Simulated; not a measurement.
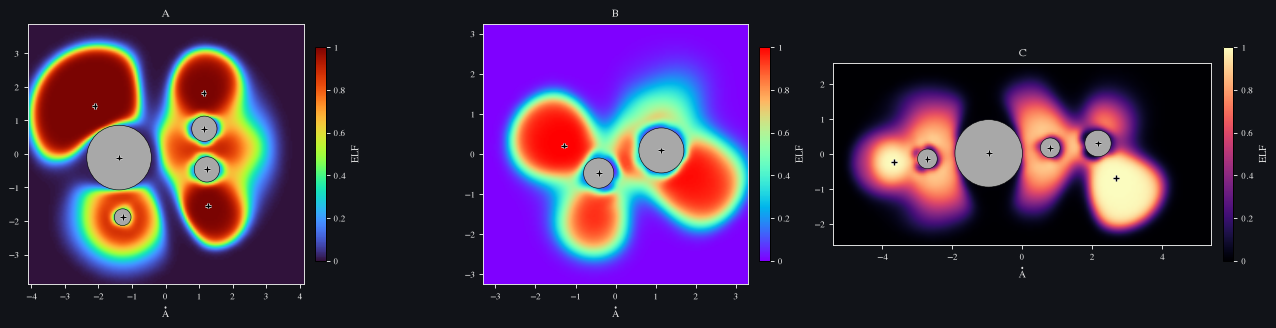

The ELF of 3 systems, each on a plane through atoms (crosses mark nuclei in the plane; grey discs cover the cores).

Level of theory: isolated molecule in a Gaussian basis; Kohn-Sham density functional theory, functional PBE0.

System 1: CH4MgO2 (SMILES C[O][Mg][OH]), the plane of atoms O3, C1 and H6. Geometry: PBE0-D3(BJ)/def2-SVP.

```json
{"atom": "C", "x (Å)": "0.6074", "y (Å)": "-0.4845", "z (Å)": "-1.0558"}
{"atom": "Mg", "x (Å)": "2.2203", "y (Å)": "-2.8980", "z (Å)": "0.1380"}
{"atom": "O", "x (Å)": "1.3121", "y (Å)": "-1.5383", "z (Å)": "-0.5352"}
{"atom": "O", "x (Å)": "3.1229", "y (Å)": "-4.2505", "z (Å)": "0.8081"}
{"atom": "H", "x (Å)": "0.2022", "y (Å)": "-0.7074", "z (Å)": "-2.0639"}
{"atom": "H", "x (Å)": "1.2307", "y (Å)": "0.4269", "z (Å)": "-1.1601"}
{"atom": "H", "x (Å)": "-0.2586", "y (Å)": "-0.2044", "z (Å)": "-0.4220"}
{"atom": "H", "x (Å)": "3.6140", "y (Å)": "-4.9800", "z (Å)": "1.1670"}
```

System 2: CH4S (SMILES [CH2-][SH2+]), the plane of atoms S2, C1 and H4. Geometry: PBE-D3(BJ)/def2-SVP.

```xyz
6

C    -0.6794    0.3687    0.6260
S    -0.7470    0.5684   -1.0235
H    -1.4429   -0.3416    0.9722
H     0.2719    0.4414    1.1715
H     0.2897   -0.0358   -1.8500
H    -0.1804    1.7991   -1.3142
```

System 3: C2H3FMg, the molecular plane. Geometry: B3LYP-D3(BJ)/def2-SVP.

```
atom    x (Å)    y (Å)    z (Å)
   C   1.5178   0.5014  -1.0829
   C   1.4499  -0.7039  -1.2086
   F   0.0795   1.6209   1.1596
  Mg  -0.0191  -0.1472   0.9676
   H   1.4162  -1.7698  -1.3569
   H   1.5515   1.5686  -0.9342
   H  -0.4782  -1.7384   1.3173
```

Which map belongs to which system?

Panel A is system 3, C2H3FMg: the plane holds C, F, Mg and H. C–C (1.21 Å): the ELF peaks at about 0.85 between the atoms (a multiple bond). Panel B is system 2, CH4S: the plane holds C, S and H. C–S (1.66 Å): the ELF peaks at about 0.90 between the atoms: localised, covalent bonding. Panel C is system 1, CH4MgO2: the plane holds C, Mg, O and H. C–O (1.37 Å): the ELF peaks at about 0.85 between the atoms, as expected for a polar covalent bond.

Time and hardware: 3 timed runs behind this (inputs of 6 to 8 atoms) took 7.2 to 18 s of wall time each, on one thread of AMD EPYC (Zen 3). Launch command: `dft run input.yaml --threads 1 --pin off --max-ram 2610MiB --events-out events.jsonl --progress --plain --runs-dir runs`. The hosts were shared, and the program was a development build.
